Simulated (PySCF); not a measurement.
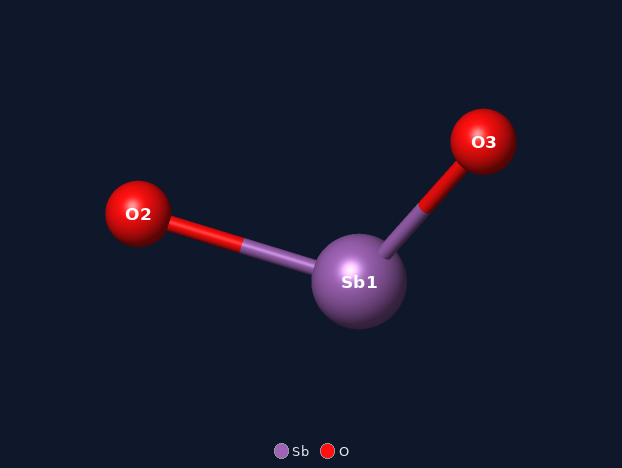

The species has charge −1 and is a spin singlet. Sticks follow a distance rule. Harmonic vibrations computed with RKS-based PBE0, Sb x2c-TZVPall, O x2c-TZVPall; spin-free X2C-1e, Gaussian nucleus; density fitting (PySCF 2.14.0) at a stationary point of the same level.

Question: Minimum or transition state?

Answer: A minimum: no imaginary frequency, and the lowest mode lies at 279 cm⁻¹.

Question: List the wavenumbers.

Answer: 3 modes: 279, 798, 804 cm⁻¹.

Time and hardware: the PySCF run behind this (3 atoms in its input) took 29 s (wall time) on 4 threads (processor not recorded).
